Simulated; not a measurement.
In doubt: masses and optical values from hybrid runs of this build are listed as unsure (in some of the runs), which bears on the screening that GW takes from such a start.

System: ZrSe2 (1T monolayer).

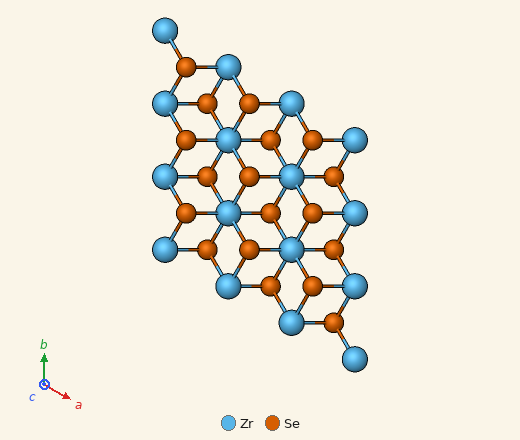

The structure (zirconium blue, selenium orange). 3×3×1 cells are drawn. Some periodic images of atoms are drawn too.

The cell holds 3 atoms: 1 Zr and 2 Se. Cell: a = 3.764 Å, b = 3.764 Å, c = 29.600 Å, α = 90.0°, β = 90.0°, γ = 120.0°. Vacuum lies along c.

```xyz
3
Lattice="3.7637 0.0000 0.0000 -1.8818 3.2594 0.0000 0.0000 0.0000 29.6000" Properties=species:S:1:pos:R:3
Zr    0.0000    0.0000   14.8000
Se    0.0000    2.1729   16.3881
Se    1.8818    1.0865   13.2119
```

The structure was relaxed with PBE-D3(BJ). The runs that relaxed it are not among those shown.

Gaps computed with an electronic-structure code without a self-energy: HSE06 1.06 eV.

Q: What gap should G0W0 on HSE06 give (6×6×1 mesh, 248 empty bands, screening to 45 eV, PAW set soft_1 files)?

About 1.53 eV: on its mesh the run moves the gap from 1.06 eV by +0.46 eV. Bands and cutoff are finite, so the gap is not at the basis limit. The miss can reach some tenths of an eV and take either sign; the mesh is an error of its own. The mesh in the plane is coarse for a sheet; gap and any exciton binding can still move on denser ones. The many-body steps are scalar-relativistic: spin-orbit coupling is not in them.

What the underlying runs cost (HSE06, ZrSe2, 3 atoms, k-mesh 6×6×1, cutoff 420 eV), all on 8 threads of Arm Neoverse V1, shared host:

| run | empty bands | screening cutoff | frequencies | wall time |
| --- | --- | --- | --- | --- |
| SCF and bands | – | – | – | 40 s |
| G0W0 | 248 | 45 eV | contour deformation | 3 min |

[Paths, hosts, dates, memory and timing lines, banners, echoed tables and standing remarks are left out of the program output.]

[Logs are printed without paths, hosts, clocks, repeated set-up lines and the standing remarks that a program may print on its own settings, such as how far it seeks lower states.]

[Runs of the session that timed out or met a known fault of the program may be left out.]

[Cells called generated may have been cut or substituted from an entry of the Crystallography Open Database or the Materials Project.]

[Hosts, paths, dates, database ids (printed as entryN), source tags and the programs' standing remarks are cut or masked in the printed files.]
